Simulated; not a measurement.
TiCl₂F₂: molecular dynamics (part 1 of 3)

The run: molecular dynamics of TiCl₂F₂. Method and program: RKS B3LYP-D4/def2-SVP.

It belongs to a series of runs on one base structure; here: dynamics from the start. Figures and captions count atoms from 1; the log counts them from 0 in places.

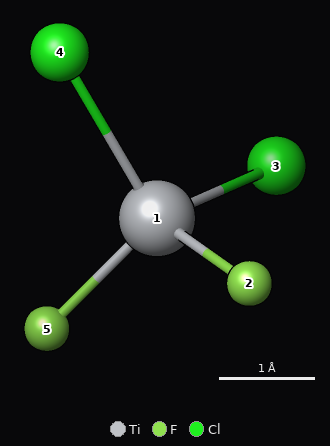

Figure 1. The input geometry (ball-and-stick view, seen at a tilt; atoms are numbered from 1 in the order of the input). Sticks mark near contacts. Bond lengths as drawn: Cl–Ti 2.18 Å and F–Ti 1.73 Å.

**Key numbers**

```csv
quantity,value
outcome,finished
mean temperature over the second half,529 K
trajectory,"500 steps, 500 fs"
ensemble,nvt_nose_hoover
temperature in the input,500.0 K
time step,1.0 fs
potential energy (last step),−53588.1777 eV
mean-field energy (last step),−53587.9327 eV
largest force (length of the vector) (last step),0.550 eV/Å
hardware,"2 threads of AMD EPYC (Zen 3), 32 GiB of memory available, shared host"
wall time,26 min (CPU time 50 min)
peak memory,0.23 GiB
```

**Input file**
```yaml
crystal:
  periodic: [false, false, false]
  atoms:
    - { symbol: Ti, position_ang: [0.011709, 0.019016, -0.015236] }
    - { symbol: F, position_ang: [0.008136, 0.014118, 1.712645] }
    - { symbol: Cl, position_ang: [2.066785, 0.007801, -0.7346] }
    - { symbol: Cl, position_ang: [-1.025842, 1.792933, -0.734801] }
    - { symbol: F, position_ang: [-0.804088, -1.393267, -0.585809] }
basis:
  gaussian: { orbitals: def2-SVP }
hamiltonian:
  xc: b3lyp
  dispersion: d4
md:
  timestep: 1.0
  n_steps: 500
  ensemble: nvt_nose_hoover
  temperature: 500.0
  initial_velocities: maxwell_boltzmann
  seed: 336419
```

Command:
```bash
dft run input.yaml --threads 2 --pin off --max-ram 3072MiB --backend cpu --events-out ev --progress --plain --runs-dir out
```

**What the program printed**
```
Engine: dft, x86_64-unknown-linux-gnu
Functional definition: B3LYP
  parameter a0 = 0.2
  parameter ax = 0.72
  parameter ac = 0.81
  exchange = (1 - a0 - ax)*slater_x + ax*b88_x + a0*exact_x
  correlation = (1 - ac)*vwn_rpa_c + ac*lyp_c
1016 factors; integrals over basis functions are off by at most 2.5e-4 eV
mean field evaluation 1: about -53581.9792 eV, gradient 5.6e1 eV
mean field evaluation 2: about -53361.4331 eV, gradient 4.0e2 eV
mean field evaluation 4: about -53587.8126 eV, gradient 8.5e0 eV
mean field evaluation 8: about -53587.9761 eV, gradient 2.2e-1 eV
mean field evaluation 16: about -53587.9762 eV, gradient 8.0e-5 eV
mean field -53587.97620538 eV, -1969.3218023129 hartree, gradient 1.1e-5 eV, S^2 0.000000; 0 other end points of the search recorded, 0 dependent functions left out
the calculation of the forces begins
reference -53587.97654899 eV, -1969.3218149402 hartree; 37, 37 occupied and 58, 58 virtual orbitals, 1016 factors
md step     0: t =     0.00 fs  T =   500.0 K  F+E_penalty+E_count = -53588.22202110 eV  E_kin = 0.193890 eV  conserved = -53588.02813110 eV  (31 SCF iters)
these checks for a lower state are left out or cut short: starts, cluster_reference, orbital_swaps, neighbouring_geometries, increment
1016 factors; integrals over basis functions are off by at most 2.6e-4 eV
mean field -53587.97604130 eV, -1969.3217962832 hartree, gradient 1.9e-5 eV, S^2 0.000000; 0 other end points of the search recorded, 0 dependent functions left out
the calculation of the forces begins
reference -53587.97638499 eV, -1969.3218089133 hartree; 37, 37 occupied and 58, 58 virtual orbitals, 1016 factors
md step     1: t =     1.00 fs  T =   498.7 K  F+E_penalty+E_count = -53588.22150723 eV  E_kin = 0.193379 eV  conserved = -53588.02812856 eV  (29 SCF iters)
[... from here on the SCF iterations and repeated set-up lines of each step are left out, up to the last step ...]
md step     2: t =     2.00 fs  T =   494.7 K  F+E_penalty+E_count = -53588.21994363 eV  E_kin = 0.191820 eV  conserved = -53588.02812403 eV  (29 SCF iters)
md step     3: t =     3.00 fs  T =   488.1 K  F+E_penalty+E_count = -53588.21740031 eV  E_kin = 0.189284 eV  conserved = -53588.02811748 eV  (29 SCF iters)
md step     4: t =     4.00 fs  T =   479.3 K  F+E_penalty+E_count = -53588.21397761 eV  E_kin = 0.185870 eV  conserved = -53588.02810997 eV  (29 SCF iters)
md step     5: t =     5.00 fs  T =   468.6 K  F+E_penalty+E_count = -53588.20979639 eV  E_kin = 0.181700 eV  conserved = -53588.02810128 eV  (29 SCF iters)
md step     6: t =     6.00 fs  T =   456.2 K  F+E_penalty+E_count = -53588.20499159 eV  E_kin = 0.176910 eV  conserved = -53588.02809220 eV  (29 SCF iters)
md step     7: t =     7.00 fs  T =   442.6 K  F+E_penalty+E_count = -53588.19970205 eV  E_kin = 0.171637 eV  conserved = -53588.02808366 eV  (29 SCF iters)
md step     8: t =     8.00 fs  T =   428.1 K  F+E_penalty+E_count = -53588.19406084 eV  E_kin = 0.166015 eV  conserved = -53588.02807601 eV  (29 SCF iters)
md step     9: t =     9.00 fs  T =   413.0 K  F+E_penalty+E_count = -53588.18818815 eV  E_kin = 0.160165 eV  conserved = -53588.02806959 eV  (29 SCF iters)
md step    10: t =    10.00 fs  T =   397.6 K  F+E_penalty+E_count = -53588.18218543 eV  E_kin = 0.154188 eV  conserved = -53588.02806461 eV  (29 SCF iters)
md step    11: t =    11.00 fs  T =   382.1 K  F+E_penalty+E_count = -53588.17613218 eV  E_kin = 0.148165 eV  conserved = -53588.02806108 eV  (28 SCF iters)
md step    12: t =    12.00 fs  T =   366.6 K  F+E_penalty+E_count = -53588.17008538 eV  E_kin = 0.142152 eV  conserved = -53588.02805887 eV  (28 SCF iters)
md step    13: t =    13.00 fs  T =   351.2 K  F+E_penalty+E_count = -53588.16408160 eV  E_kin = 0.136188 eV  conserved = -53588.02805771 eV  (28 SCF iters)
md step    14: t =    14.00 fs  T =   336.0 K  F+E_penalty+E_count = -53588.15814109 eV  E_kin = 0.130292 eV  conserved = -53588.02805723 eV  (27 SCF iters)
md step    15: t =    15.00 fs  T =   321.0 K  F+E_penalty+E_count = -53588.15227349 eV  E_kin = 0.124476 eV  conserved = -53588.02805719 eV  (28 SCF iters)
md step    16: t =    16.00 fs  T =   306.2 K  F+E_penalty+E_count = -53588.14648325 eV  E_kin = 0.118743 eV  conserved = -53588.02805693 eV  (28 SCF iters)
md step    17: t =    17.00 fs  T =   291.7 K  F+E_penalty+E_count = -53588.14077645 eV  E_kin = 0.113101 eV  conserved = -53588.02805627 eV  (27 SCF iters)
md step    18: t =    18.00 fs  T =   277.4 K  F+E_penalty+E_count = -53588.13516494 eV  E_kin = 0.107561 eV  conserved = -53588.02805500 eV  (28 SCF iters)
md step    19: t =    19.00 fs  T =   263.4 K  F+E_penalty+E_count = -53588.12966991 eV  E_kin = 0.102144 eV  conserved = -53588.02805306 eV  (28 SCF iters)
md step    20: t =    20.00 fs  T =   249.8 K  F+E_penalty+E_count = -53588.12432326 eV  E_kin = 0.096882 eV  conserved = -53588.02805042 eV  (27 SCF iters)
md step    21: t =    21.00 fs  T =   236.8 K  F+E_penalty+E_count = -53588.11916743 eV  E_kin = 0.091817 eV  conserved = -53588.02804724 eV  (31 SCF iters)
md step    22: t =    22.00 fs  T =   224.3 K  F+E_penalty+E_count = -53588.11425329 eV  E_kin = 0.086998 eV  conserved = -53588.02804373 eV  (28 SCF iters)
md step    23: t =    23.00 fs  T =   212.7 K  F+E_penalty+E_count = -53588.10963672 eV  E_kin = 0.082482 eV  conserved = -53588.02804018 eV  (28 SCF iters)
md step    24: t =    24.00 fs  T =   202.0 K  F+E_penalty+E_count = -53588.10537424 eV  E_kin = 0.078324 eV  conserved = -53588.02803689 eV  (29 SCF iters)
md step    25: t =    25.00 fs  T =   192.3 K  F+E_penalty+E_count = -53588.10151810 eV  E_kin = 0.074577 eV  conserved = -53588.02803418 eV  (29 SCF iters)
md step    26: t =    26.00 fs  T =   183.8 K  F+E_penalty+E_count = -53588.09811138 eV  E_kin = 0.071282 eV  conserved = -53588.02803233 eV  (29 SCF iters)
md step    27: t =    27.00 fs  T =   176.6 K  F+E_penalty+E_count = -53588.09518342 eV  E_kin = 0.068469 eV  conserved = -53588.02803158 eV  (29 SCF iters)
md step    28: t =    28.00 fs  T =   170.6 K  F+E_penalty+E_count = -53588.09274614 eV  E_kin = 0.066151 eV  conserved = -53588.02803213 eV  (28 SCF iters)
md step    29: t =    29.00 fs  T =   165.9 K  F+E_penalty+E_count = -53588.09079118 eV  E_kin = 0.064319 eV  conserved = -53588.02803401 eV  (29 SCF iters)
md step    30: t =    30.00 fs  T =   162.3 K  F+E_penalty+E_count = -53588.08928865 eV  E_kin = 0.062944 eV  conserved = -53588.02803724 eV  (29 SCF iters)
md step    31: t =    31.00 fs  T =   159.8 K  F+E_penalty+E_count = -53588.08818711 eV  E_kin = 0.061975 eV  conserved = -53588.02804176 eV  (29 SCF iters)
md step    32: t =    32.00 fs  T =   158.2 K  F+E_penalty+E_count = -53588.08741499 eV  E_kin = 0.061341 eV  conserved = -53588.02804733 eV  (29 SCF iters)
md step    33: t =    33.00 fs  T =   157.2 K  F+E_penalty+E_count = -53588.08688380 eV  E_kin = 0.060955 eV  conserved = -53588.02805368 eV  (29 SCF iters)
md step    34: t =    34.00 fs  T =   156.6 K  F+E_penalty+E_count = -53588.08649224 eV  E_kin = 0.060717 eV  conserved = -53588.02806026 eV  (29 SCF iters)
md step    35: t =    35.00 fs  T =   156.1 K  F+E_penalty+E_count = -53588.08613275 eV  E_kin = 0.060519 eV  conserved = -53588.02806707 eV  (29 SCF iters)
md step    36: t =    36.00 fs  T =   155.4 K  F+E_penalty+E_count = -53588.08569682 eV  E_kin = 0.060253 eV  conserved = -53588.02807334 eV  (29 SCF iters)
md step    37: t =    37.00 fs  T =   154.3 K  F+E_penalty+E_count = -53588.08508336 eV  E_kin = 0.059818 eV  conserved = -53588.02807882 eV  (29 SCF iters)
md step    38: t =    38.00 fs  T =   152.5 K  F+E_penalty+E_count = -53588.08420528 eV  E_kin = 0.059127 eV  conserved = -53588.02808296 eV  (28 SCF iters)
md step    39: t =    39.00 fs  T =   149.9 K  F+E_penalty+E_count = -53588.08299674 eV  E_kin = 0.058114 eV  conserved = -53588.02808540 eV  (27 SCF iters)
md step    40: t =    40.00 fs  T =   146.3 K  F+E_penalty+E_count = -53588.08141891 eV  E_kin = 0.056738 eV  conserved = -53588.02808586 eV  (28 SCF iters)
md step    41: t =    41.00 fs  T =   141.8 K  F+E_penalty+E_count = -53588.07946421 eV  E_kin = 0.054991 eV  conserved = -53588.02808422 eV  (28 SCF iters)
md step    42: t =    42.00 fs  T =   136.4 K  F+E_penalty+E_count = -53588.07715819 eV  E_kin = 0.052896 eV  conserved = -53588.02808035 eV  (28 SCF iters)
md step    43: t =    43.00 fs  T =   130.3 K  F+E_penalty+E_count = -53588.07455952 eV  E_kin = 0.050510 eV  conserved = -53588.02807454 eV  (31 SCF iters)
md step    44: t =    44.00 fs  T =   123.6 K  F+E_penalty+E_count = -53588.07175668 eV  E_kin = 0.047919 eV  conserved = -53588.02806745 eV  (28 SCF iters)
md step    45: t =    45.00 fs  T =   116.6 K  F+E_penalty+E_count = -53588.06886153 eV  E_kin = 0.045234 eV  conserved = -53588.02805936 eV  (28 SCF iters)
md step    46: t =    46.00 fs  T =   109.8 K  F+E_penalty+E_count = -53588.06600195 eV  E_kin = 0.042580 eV  conserved = -53588.02805087 eV  (28 SCF iters)
md step    47: t =    47.00 fs  T =   103.4 K  F+E_penalty+E_count = -53588.06331228 eV  E_kin = 0.040092 eV  conserved = -53588.02804262 eV  (28 SCF iters)
md step    48: t =    48.00 fs  T =    97.7 K  F+E_penalty+E_count = -53588.06092323 eV  E_kin = 0.037900 eV  conserved = -53588.02803525 eV  (28 SCF iters)
md step    49: t =    49.00 fs  T =    93.2 K  F+E_penalty+E_count = -53588.05895235 eV  E_kin = 0.036122 eV  conserved = -53588.02802916 eV  (27 SCF iters)
md step    50: t =    50.00 fs  T =    89.9 K  F+E_penalty+E_count = -53588.05749642 eV  E_kin = 0.034856 eV  conserved = -53588.02802479 eV  (27 SCF iters)
md step    51: t =    51.00 fs  T =    88.1 K  F+E_penalty+E_count = -53588.05662546 eV  E_kin = 0.034175 eV  conserved = -53588.02802208 eV  (27 SCF iters)
md step    52: t =    52.00 fs  T =    88.0 K  F+E_penalty+E_count = -53588.05638114 eV  E_kin = 0.034124 eV  conserved = -53588.02802134 eV  (28 SCF iters)
md step    53: t =    53.00 fs  T =    89.5 K  F+E_penalty+E_count = -53588.05677623 eV  E_kin = 0.034718 eV  conserved = -53588.02802218 eV  (29 SCF iters)
md step    54: t =    54.00 fs  T =    92.7 K  F+E_penalty+E_count = -53588.05779858 eV  E_kin = 0.035950 eV  conserved = -53588.02802412 eV  (29 SCF iters)
md step    55: t =    55.00 fs  T =    97.5 K  F+E_penalty+E_count = -53588.05941698 eV  E_kin = 0.037794 eV  conserved = -53588.02802692 eV  (29 SCF iters)
md step    56: t =    56.00 fs  T =   103.7 K  F+E_penalty+E_count = -53588.06158740 eV  E_kin = 0.040210 eV  conserved = -53588.02803003 eV  (29 SCF iters)
md step    57: t =    57.00 fs  T =   111.3 K  F+E_penalty+E_count = -53588.06426062 eV  E_kin = 0.043155 eV  conserved = -53588.02803301 eV  (28 SCF iters)
md step    58: t =    58.00 fs  T =   120.1 K  F+E_penalty+E_count = -53588.06738868 eV  E_kin = 0.046584 eV  conserved = -53588.02803555 eV  (29 SCF iters)
md step    59: t =    59.00 fs  T =   130.1 K  F+E_penalty+E_count = -53588.07093026 eV  E_kin = 0.050460 eV  conserved = -53588.02803759 eV  (29 SCF iters)
md step    60: t =    60.00 fs  T =   141.2 K  F+E_penalty+E_count = -53588.07485335 eV  E_kin = 0.054758 eV  conserved = -53588.02803877 eV  (28 SCF iters)
md step    61: t =    61.00 fs  T =   153.3 K  F+E_penalty+E_count = -53588.07913738 eV  E_kin = 0.059459 eV  conserved = -53588.02803929 eV  (29 SCF iters)
md step    62: t =    62.00 fs  T =   166.5 K  F+E_penalty+E_count = -53588.08377171 eV  E_kin = 0.064557 eV  conserved = -53588.02803934 eV  (27 SCF iters)
md step    63: t =    63.00 fs  T =   180.7 K  F+E_penalty+E_count = -53588.08875305 eV  E_kin = 0.070054 eV  conserved = -53588.02803918 eV  (27 SCF iters)
md step    64: t =    64.00 fs  T =   195.9 K  F+E_penalty+E_count = -53588.09408147 eV  E_kin = 0.075954 eV  conserved = -53588.02803910 eV  (27 SCF iters)
md step    65: t =    65.00 fs  T =   212.1 K  F+E_penalty+E_count = -53588.09975526 eV  E_kin = 0.082260 eV  conserved = -53588.02803919 eV  (28 SCF iters)
md step    66: t =    66.00 fs  T =   229.4 K  F+E_penalty+E_count = -53588.10576674 eV  E_kin = 0.088968 eV  conserved = -53588.02804024 eV  (30 SCF iters)
md step    67: t =    67.00 fs  T =   247.7 K  F+E_penalty+E_count = -53588.11209595 eV  E_kin = 0.096062 eV  conserved = -53588.02804224 eV  (28 SCF iters)
md step    68: t =    68.00 fs  T =   266.9 K  F+E_penalty+E_count = -53588.11870740 eV  E_kin = 0.103512 eV  conserved = -53588.02804539 eV  (27 SCF iters)
md step    69: t =    69.00 fs  T =   286.9 K  F+E_penalty+E_count = -53588.12554683 eV  E_kin = 0.111268 eV  conserved = -53588.02804976 eV  (28 SCF iters)
md step    70: t =    70.00 fs  T =   307.5 K  F+E_penalty+E_count = -53588.13253980 eV  E_kin = 0.119258 eV  conserved = -53588.02805557 eV  (29 SCF iters)
md step    71: t =    71.00 fs  T =   328.5 K  F+E_penalty+E_count = -53588.13959081 eV  E_kin = 0.127390 eV  conserved = -53588.02806227 eV  (28 SCF iters)
md step    72: t =    72.00 fs  T =   349.6 K  F+E_penalty+E_count = -53588.14658647 eV  E_kin = 0.135552 eV  conserved = -53588.02807006 eV  (29 SCF iters)
md step    73: t =    73.00 fs  T =   370.4 K  F+E_penalty+E_count = -53588.15339707 eV  E_kin = 0.143615 eV  conserved = -53588.02807818 eV  (29 SCF iters)
md step    74: t =    74.00 fs  T =   390.5 K  F+E_penalty+E_count = -53588.15988310 eV  E_kin = 0.151439 eV  conserved = -53588.02808646 eV  (29 SCF iters)
md step    75: t =    75.00 fs  T =   409.7 K  F+E_penalty+E_count = -53588.16590043 eV  E_kin = 0.158878 eV  conserved = -53588.02809446 eV  (29 SCF iters)
md step    76: t =    76.00 fs  T =   427.5 K  F+E_penalty+E_count = -53588.17130786 eV  E_kin = 0.165787 eV  conserved = -53588.02810180 eV  (29 SCF iters)
md step    77: t =    77.00 fs  T =   443.6 K  F+E_penalty+E_count = -53588.17597428 eV  E_kin = 0.172029 eV  conserved = -53588.02810781 eV  (29 SCF iters)
md step    78: t =    78.00 fs  T =   457.7 K  F+E_penalty+E_count = -53588.17978712 eV  E_kin = 0.177485 eV  conserved = -53588.02811238 eV  (29 SCF iters)
md step    79: t =    79.00 fs  T =   469.5 K  F+E_penalty+E_count = -53588.18265802 eV  E_kin = 0.182059 eV  conserved = -53588.02811475 eV  (29 SCF iters)
md step    80: t =    80.00 fs  T =   478.8 K  F+E_penalty+E_count = -53588.18452989 eV  E_kin = 0.185686 eV  conserved = -53588.02811493 eV  (36 SCF iters)
md step    81: t =    81.00 fs  T =   485.7 K  F+E_penalty+E_count = -53588.18537978 eV  E_kin = 0.188331 eV  conserved = -53588.02811281 eV  (36 SCF iters)
md step    82: t =    82.00 fs  T =   490.0 K  F+E_penalty+E_count = -53588.18522071 eV  E_kin = 0.189999 eV  conserved = -53588.02810854 eV  (36 SCF iters)
md step    83: t =    83.00 fs  T =   491.8 K  F+E_penalty+E_count = -53588.18410041 eV  E_kin = 0.190728 eV  conserved = -53588.02810247 eV  (36 SCF iters)
md step    84: t =    84.00 fs  T =   491.5 K  F+E_penalty+E_count = -53588.18209706 eV  E_kin = 0.190586 eV  conserved = -53588.02809465 eV  (36 SCF iters)
md step    85: t =    85.00 fs  T =   489.1 K  F+E_penalty+E_count = -53588.17931418 eV  E_kin = 0.189668 eV  conserved = -53588.02808603 eV  (36 SCF iters)
md step    86: t =    86.00 fs  T =   485.0 K  F+E_penalty+E_count = -53588.17587133 eV  E_kin = 0.188087 eV  conserved = -53588.02807725 eV  (31 SCF iters)
md step    87: t =    87.00 fs  T =   479.6 K  F+E_penalty+E_count = -53588.17189475 eV  E_kin = 0.185961 eV  conserved = -53588.02806853 eV  (29 SCF iters)
md step    88: t =    88.00 fs  T =   473.0 K  F+E_penalty+E_count = -53588.16750906 eV  E_kin = 0.183411 eV  conserved = -53588.02806059 eV  (29 SCF iters)
md step    89: t =    89.00 fs  T =   465.6 K  F+E_penalty+E_count = -53588.16282802 eV  E_kin = 0.180545 eV  conserved = -53588.02805382 eV  (29 SCF iters)
md step    90: t =    90.00 fs  T =   457.6 K  F+E_penalty+E_count = -53588.15794831 eV  E_kin = 0.177459 eV  conserved = -53588.02804851 eV  (29 SCF iters)
md step    91: t =    91.00 fs  T =   449.3 K  F+E_penalty+E_count = -53588.15294547 eV  E_kin = 0.174226 eV  conserved = -53588.02804467 eV  (29 SCF iters)
md step    92: t =    92.00 fs  T =   440.7 K  F+E_penalty+E_count = -53588.14787297 eV  E_kin = 0.170897 eV  conserved = -53588.02804218 eV  (29 SCF iters)
md step    93: t =    93.00 fs  T =   432.0 K  F+E_penalty+E_count = -53588.14276427 eV  E_kin = 0.167507 eV  conserved = -53588.02804089 eV  (29 SCF iters)
md step    94: t =    94.00 fs  T =   423.1 K  F+E_penalty+E_count = -53588.13763647 eV  E_kin = 0.164073 eV  conserved = -53588.02804008 eV  (29 SCF iters)
md step    95: t =    95.00 fs  T =   414.2 K  F+E_penalty+E_count = -53588.13249730 eV  E_kin = 0.160601 eV  conserved = -53588.02803948 eV  (29 SCF iters)
md step    96: t =    96.00 fs  T =   405.1 K  F+E_penalty+E_count = -53588.12735112 eV  E_kin = 0.157097 eV  conserved = -53588.02803868 eV  (29 SCF iters)
md step    97: t =    97.00 fs  T =   396.0 K  F+E_penalty+E_count = -53588.12220560 eV  E_kin = 0.153568 eV  conserved = -53588.02803732 eV  (28 SCF iters)
md step    98: t =    98.00 fs  T =   386.9 K  F+E_penalty+E_count = -53588.11707705 eV  E_kin = 0.150030 eV  conserved = -53588.02803519 eV  (29 SCF iters)
md step    99: t =    99.00 fs  T =   377.8 K  F+E_penalty+E_count = -53588.11199410 eV  E_kin = 0.146513 eV  conserved = -53588.02803220 eV  (29 SCF iters)
md step   100: t =   100.00 fs  T =   368.9 K  F+E_penalty+E_count = -53588.10699922 eV  E_kin = 0.143059 eV  conserved = -53588.02802839 eV  (29 SCF iters)
md step   101: t =   101.00 fs  T =   360.3 K  F+E_penalty+E_count = -53588.10214808 eV  E_kin = 0.139723 eV  conserved = -53588.02802394 eV  (29 SCF iters)
md step   102: t =   102.00 fs  T =   352.2 K  F+E_penalty+E_count = -53588.09750697 eV  E_kin = 0.136574 eV  conserved = -53588.02801913 eV  (29 SCF iters)
md step   103: t =   103.00 fs  T =   344.7 K  F+E_penalty+E_count = -53588.09314847 eV  E_kin = 0.133686 eV  conserved = -53588.02801431 eV  (29 SCF iters)
md step   104: t =   104.00 fs  T =   338.2 K  F+E_penalty+E_count = -53588.08914606 eV  E_kin = 0.131135 eV  conserved = -53588.02800986 eV  (29 SCF iters)
md step   105: t =   105.00 fs  T =   332.6 K  F+E_penalty+E_count = -53588.08556811 eV  E_kin = 0.128993 eV  conserved = -53588.02800615 eV  (29 SCF iters)
md step   106: t =   106.00 fs  T =   328.3 K  F+E_penalty+E_count = -53588.08247178 eV  E_kin = 0.127321 eV  conserved = -53588.02800351 eV  (29 SCF iters)
md step   107: t =   107.00 fs  T =   325.4 K  F+E_penalty+E_count = -53588.07989737 eV  E_kin = 0.126165 eV  conserved = -53588.02800223 eV  (28 SCF iters)
md step   108: t =   108.00 fs  T =   323.8 K  F+E_penalty+E_count = -53588.07786366 eV  E_kin = 0.125548 eV  conserved = -53588.02800256 eV  (32 SCF iters)
md step   109: t =   109.00 fs  T =   323.6 K  F+E_penalty+E_count = -53588.07636408 eV  E_kin = 0.125470 eV  conserved = -53588.02800459 eV  (29 SCF iters)
md step   110: t =   110.00 fs  T =   324.7 K  F+E_penalty+E_count = -53588.07536471 eV  E_kin = 0.125902 eV  conserved = -53588.02800837 eV  (29 SCF iters)
```
